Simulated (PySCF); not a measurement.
## Electronic structure of C4H2F4O (SMILES F[C]1[C-](F)COC1(F)F) (charge −1, doublet) in real space

The calculation's input:

```
{"job": {"kind": "epr", "basis": "pcH-1"}, "charge": -1, "multiplicity": 2}
F      0.812332     2.308196    -0.062231
C      0.222242     1.077335     0.236023
C     -0.917024     0.602931    -0.506796
F     -2.191788     1.125140    -0.138523
C     -0.878090    -0.895544    -0.336990
O      0.428917    -1.212568     0.165157
C      1.132779    -0.065550     0.369938
F      1.751632    -0.154714     1.615076
F      2.278448    -0.078231    -0.457204
H     -1.633180    -1.265627     0.374211
H     -1.000842    -1.438698    -1.284626
```

Run with:

```sh
OMP_NUM_THREADS=1 python probes_run.py task.json out
```

Geometry: GFN2-xTB.

Level of theory: UKS B3LYP, pcH-1 on C F H O, non-relativistic, mean-field spin-orbit, GIAO (PySCF 2.14.0, density-fitted response routines).

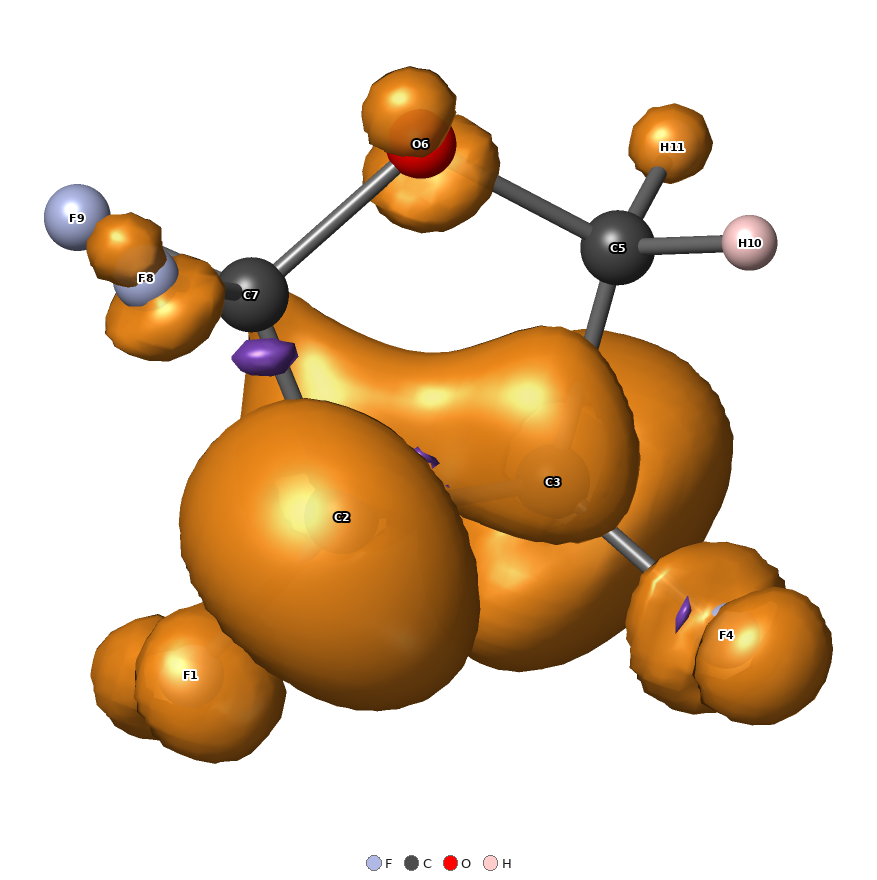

Figure 1. Isosurfaces of the spin density at +0.02 (orange) and −0.02 e/Å³ (purple), seen at a tilt.

Q: Where is the unpaired spin?

A: The unpaired spin (1 electron) lies mostly on C3 (about 0.4), C2 (about 0.3) and F4 (about 0.1), in electrons by Hirshfeld's partition.

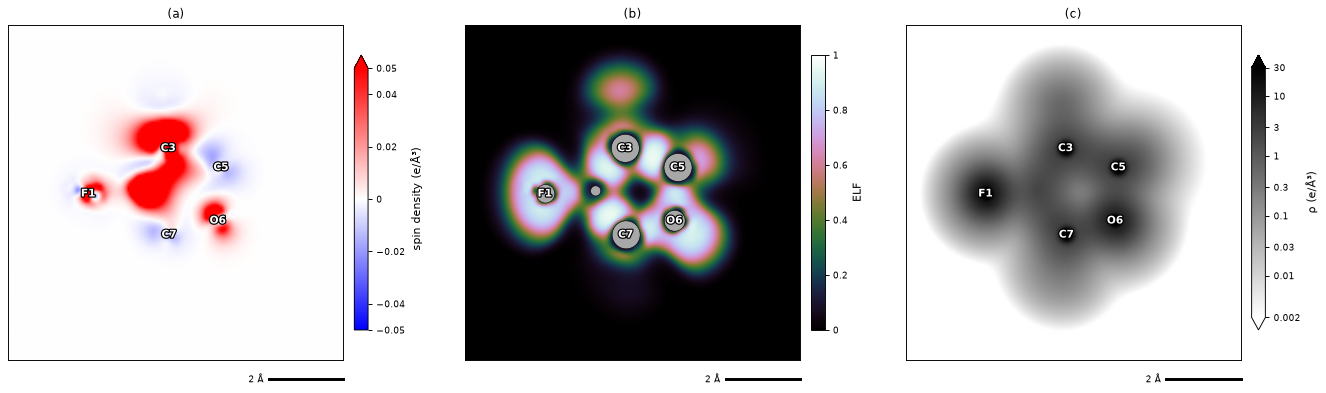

Figure 2. (a) spin density; (b) electron localisation function; (c) total electron density on the plane of atoms C3, C5 and O6. Grey discs cover the atomic cores in the ELF map.

Q: Describe what can be read from this map.

A: Atoms in the plane: F, C and O. C–O (1.36 Å): ρ at the midpoint is about 2.4 e/Å³, with its minimum of 2.1 e/Å³ about 0.5 Å from C; the ELF peaks at about 0.90 between the atoms: a shared but strongly polarised pair. C–O (1.44 Å): the density is about 1.9 e/Å³ at the midpoint, with its minimum of 1.7 e/Å³ about 0.5 Å from C; the ELF peaks at about 0.90 between the atoms, as expected for a shared but strongly polarised pair. C–C (1.51 Å): the density is about 1.7 e/Å³ at the midpoint; the ELF peaks at about 0.95 between the atoms: a covalent bond. The ELF also peaks beside O6 and F1, away from the bonds: non-bonding electrons, paired or unpaired.

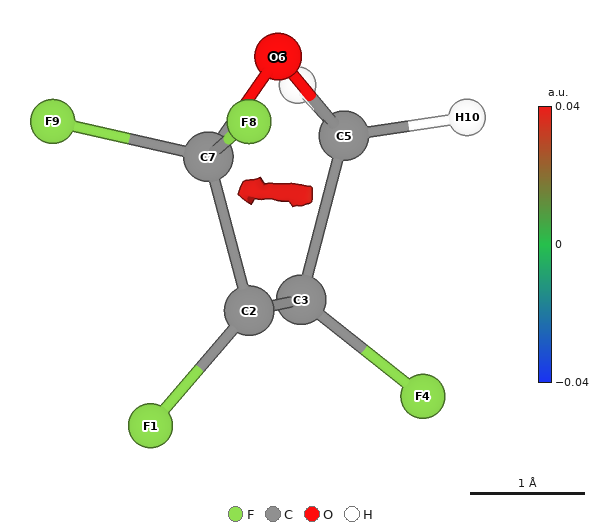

Figure 3. Non-covalent interaction (NCI) plot: the surface where the reduced density gradient is 0.4, for densities under 0.05 a.u., coloured by sign(λ₂)ρ; seen at an oblique angle.

Q: Which non-covalent interactions does the plot reveal?

A: Inside the ring or cage of C2, C3, C5, O6 and C7: steric crowding (red).

Time and hardware: the PySCF run behind this (11 atoms in its input) took 51 s on one thread of Arm Neoverse V2, with a peak memory of 0.9 GiB. The host was shared, so the time is rough.
